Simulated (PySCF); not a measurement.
# C5H10BNS2 (SMILES CC#[N+][BH2-]SCC(C)=S): what the fields show

The calculation's input:

```
{"job": {"kind": "nmr", "xc": "PBE0", "basis": "pcSseg-1"}, "charge": 0, "multiplicity": 1}
C     -2.871592     1.416769     0.128944
C     -2.156423     0.283773    -0.348894
N     -1.624194    -0.644215    -0.769953
B     -0.756299    -1.748101    -1.223768
S      1.010762    -0.986102    -1.298192
C      1.491882    -0.894577     0.488845
C      1.408233     0.548287     0.784261
C      2.550258     1.392952     0.342720
S      0.105520     1.206865     1.521375
H     -2.203895     2.277928     0.158806
H     -3.224970     1.218845     1.140703
H     -3.716954     1.626418    -0.526672
H     -0.800791    -2.614951    -0.417763
H     -1.068183    -2.041221    -2.326040
H      0.795414    -1.494567     1.068585
H      2.506903    -1.283363     0.564747
H      3.422130     1.170094     0.960889
H      2.808713     1.154783    -0.688529
H      2.313683     2.449962     0.432472
```

Launched as:

```sh
OMP_NUM_THREADS=1 python probes_run.py task.json out
```

Geometry: GFN2-xTB.

Level of theory: PBE0/pcSseg-1, SCF density, gas phase, non-relativistic (PySCF).

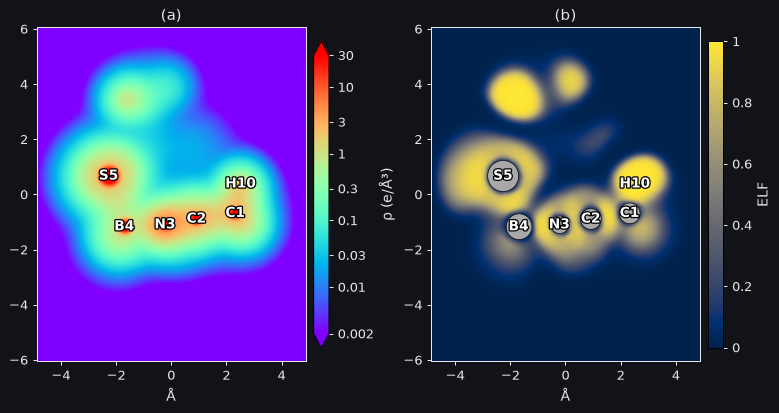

Figure 1. (a) total electron density; (b) ELF on the plane of atoms N3, B4 and S5. Grey discs cover the atomic cores in the ELF map.

Question: Read the bonding off the picture.

Answer:
- The section cuts through C, N, B, S and H sites.
- C–N (1.15 Å): the density is about 3.4 e/Å³ at the midpoint; the ELF peaks at about 0.85 between the atoms (a short, multiple covalent bond).
- C–C (1.42 Å): ρ is about 1.9 e/Å³ halfway; the ELF peaks at about 0.95 between the atoms: localised, covalent bonding.
- B–N (1.48 Å): ρ at the midpoint is about 1.5 e/Å³; the ELF peaks at about 0.95 between the atoms: a polar covalent bond.
- B–S (1.93 Å): the density is about 0.99 e/Å³ at the midpoint, with its minimum of 0.82 e/Å³ about 0.6 Å from B; the ELF peaks at about 0.95 between the atoms; localised, covalent bonding.
- C–H (1.09 Å): the density is about 2 e/Å³ at the midpoint; the ELF climbs to about 1 towards the hydrogen, as it does in any bond to H (an ordinary covalent bond to hydrogen).
- The ELF also peaks beside S5, away from the bonds: lone-pair regions.

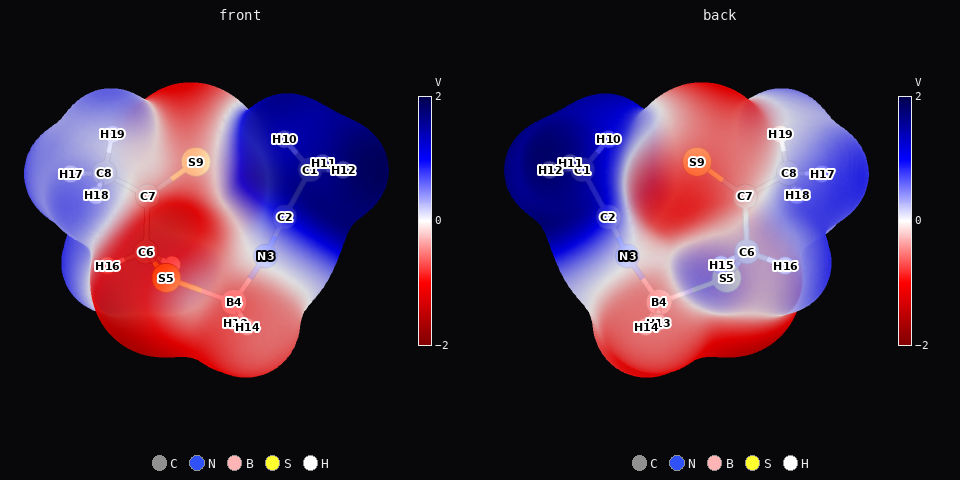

Figure 2. The electrostatic potential painted on the density surface at 0.002 e/bohr³, seen from the front and from behind; red is negative and blue positive.

Question: Describe the electrostatic potential map.

Answer: The most negative region (about −1.5 V) lies over S5, the most positive (about +1.9 V) over H12.

Question: How polar is the molecule by this calculation?

Answer: Its dipole moment is 4.56 D.

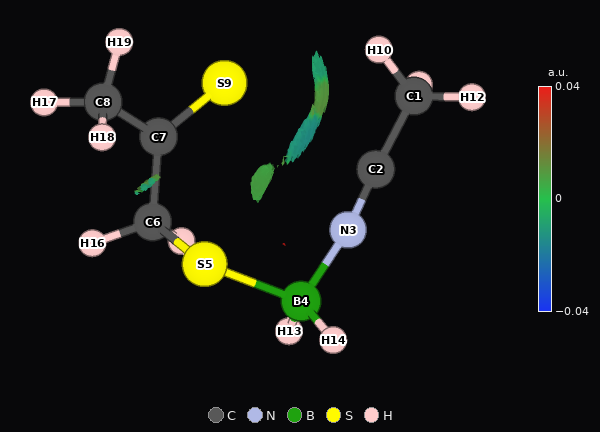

Figure 3. Non-covalent interaction (NCI) plot: the surface where the reduced density gradient is 0.4, for densities under 0.05 a.u., coloured by sign(λ₂)ρ; seen across its widest extent.

Question: What holds or crowds the atoms apart from the covalent bonds?

Answer: Between C2 on one side and S9 on the other: a weak contact, attractive (blue-green) on one side and crowded (olive to red) on the other; between N3 and C2 on one side and S9 and C7 on the other: a weak contact (green); near H18, C8 and S5: mostly steric crowding (olive to red).

Cost: the PBE0/pcSseg-1 NMR shielding run behind this (19 atoms in its input) took 1.8 min of wall time on one thread of Arm Neoverse N1, with a peak memory of 1 GiB. The host was shared with other jobs, which can slow a run.
